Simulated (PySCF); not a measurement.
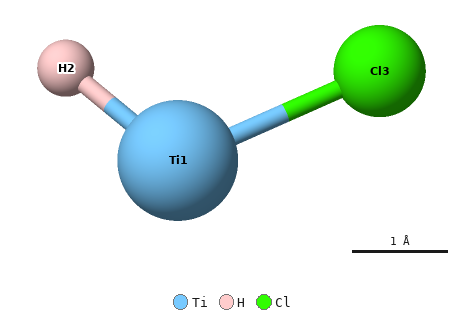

Figure 1. The input geometry (ball-and-stick view, seen at a tilt; atoms are numbered from 1 in the order of the input). Sticks mark near contacts. Bond lengths as drawn: Cl–Ti 2.35 Å and H–Ti 1.68 Å.

## TiHCl: single-point calculation

TiHCl, computed with RKS-based PBE0, Ti def2-TZVP, H def2-TZVP, Cl def2-TZVP; non-relativistic Hamiltonian; density fitting (PySCF 2.14.0).

Input:
```python
from pyscf import gto, scf, dft
mol = gto.M(atom='''
Ti     0.000000     0.000000     0.000000
H     -1.376200     0.000000     0.963600
Cl     1.925000     0.000000     1.347900''',
    basis={'Ti': 'def2-TZVP', 'H': 'def2-TZVP', 'Cl': 'def2-TZVP'},
    charge=0, spin=0)
mf = dft.RKS(mol, xc='PBE0')
mf.grids.atom_grid = (50, 194)
aux = {'Ti': 'def2-universal-JKFIT', 'H': 'def2-universal-JKFIT', 'Cl': 'def2-universal-JKFIT'}
mf = mf.density_fit(auxbasis=aux)
mf.conv_tol = 1e-08
mf.diis_space = 10
mf.max_cycle = 60
mf.init_guess = 'minao'
mf.verbose = 4
mf.kernel()
```

The script is an equivalent of the set-up of the self-consistent field. The run itself was carried out by a driver, which started from the orbitals of the step before it where there was one and computed the further properties.

Run on 2 threads of Arm Neoverse N1, 54 GiB of memory available, shared host.

Command:
```bash
OMP_NUM_THREADS=2 python axn.py task.json out
```

The program's output:
```
init E= -1309.61835062261
  HOMO = -0.150960851643431  LUMO = -0.136901256804652  gap/eV = 0.38258
cycle= 1 E= -1309.77327302981  delta_E= -0.155  |g|=  0.5  |ddm|= 1.63
  HOMO = -0.302640486719656  LUMO = -0.272876246079271  gap/eV = 0.80993
cycle= 2 E= -1304.53887272039  delta_E= 5.23  |g|= 5.29  |ddm|= 2.37
  HOMO = -0.241116533520515  LUMO = -0.176079998473038  gap/eV = 1.76973
cycle= 3 E= -1309.79034740125  delta_E= -5.25  |g|= 0.539  |ddm|= 1.84
  HOMO = -0.210113853597907  LUMO = -0.128608552503336  gap/eV = 2.21787
cycle= 4 E= -1309.85317487357  delta_E= -0.0628  |g|= 0.122  |ddm|= 0.296
  HOMO = -0.206705898661767  LUMO = -0.123015048069719  gap/eV = 2.27734
cycle= 5 E= -1309.85740141036  delta_E= -0.00423  |g|= 0.0514  |ddm|= 0.118
  HOMO = -0.202073219368874  LUMO = -0.115836627167882  gap/eV = 2.34662
cycle= 6 E= -1309.85826747487  delta_E= -0.000866  |g|= 0.0124  |ddm|= 0.0615
  HOMO = -0.201661740953902  LUMO = -0.115081245504219  gap/eV = 2.35598
cycle= 7 E= -1309.8585673288  delta_E= -0.0003  |g|= 0.0105  |ddm|= 0.0525
  HOMO = -0.200287102034999  LUMO = -0.113217360229312  gap/eV = 2.36929
cycle= 8 E= -1309.85890024356  delta_E= -0.000333  |g|= 0.00821  |ddm|= 0.0723
  HOMO = -0.197915787721509  LUMO = -0.110500727717737  gap/eV = 2.37868
cycle= 9 E= -1309.85925097306  delta_E= -0.000351  |g|= 0.00554  |ddm|= 0.111
  HOMO = -0.196505879932442  LUMO = -0.109811900868117  gap/eV = 2.35906
cycle= 10 E= -1309.85935157978  delta_E= -0.000101  |g|= 0.00369  |ddm|= 0.0468
  HOMO = -0.194668430461565  LUMO = -0.108631158517859  gap/eV = 2.34119
cycle= 11 E= -1309.85945827807  delta_E= -0.000107  |g|= 0.00223  |ddm|= 0.0763
  HOMO = -0.193624794619023  LUMO = -0.108204832532997  gap/eV = 2.32440
cycle= 12 E= -1309.85949532965  delta_E= -3.71e-05  |g|= 0.00143  |ddm|= 0.0401
  HOMO = -0.192536624433576  LUMO = -0.107882364021826  gap/eV = 2.30356
cycle= 13 E= -1309.85952553619  delta_E= -3.02e-05  |g|= 0.000862  |ddm|= 0.0507
  HOMO = -0.191796795774092  LUMO = -0.107276927889371  gap/eV = 2.29990
cycle= 14 E= -1309.85953547318  delta_E= -9.94e-06  |g|= 0.000472  |ddm|= 0.0414
  HOMO = -0.191525692726373  LUMO = -0.107383187184077  gap/eV = 2.28963
cycle= 15 E= -1309.85953658446  delta_E= -1.11e-06  |g|= 0.000466  |ddm|= 0.014
  HOMO = -0.19162377977397  LUMO = -0.107409903451241  gap/eV = 2.29158
cycle= 16 E= -1309.85953665593  delta_E= -7.15e-08  |g|= 0.000265  |ddm|= 0.00217
  HOMO = -0.191698109603795  LUMO = -0.107316632801372  gap/eV = 2.29614
cycle= 17 E= -1309.85953668577  delta_E= -2.98e-08  |g|= 5.25e-05  |ddm|= 0.00104
  HOMO = -0.191696917837611  LUMO = -0.107328991577582  gap/eV = 2.29577
cycle= 18 E= -1309.85953668711  delta_E= -1.34e-09  |g|= 2.96e-05  |ddm|= 0.000263
  HOMO = -0.191701557371726  LUMO = -0.107337971184698  gap/eV = 2.29565
```

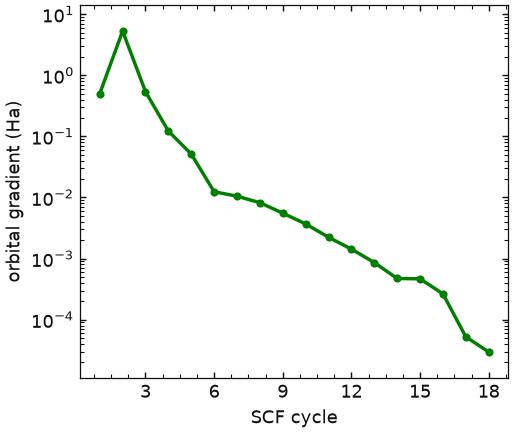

Figure 2. Convergence of the self-consistent field: orbital gradient against the SCF cycle. The residual comes down, with one marked jump up, by a factor of about 10, at step 2.

```
Extra cycle  E= -1309.85953668741  delta_E= -2.91e-10  |g|= 3.89e-05  |ddm|= 7.93e-05
converged SCF energy = -1309.85953668741
```

Summary:

```csv
quantity,value
outcome,converged
SCF energy,−1309.859537 hartree
wall time,10 s (CPU time 18 s)
peak memory,0.37 GiB
```
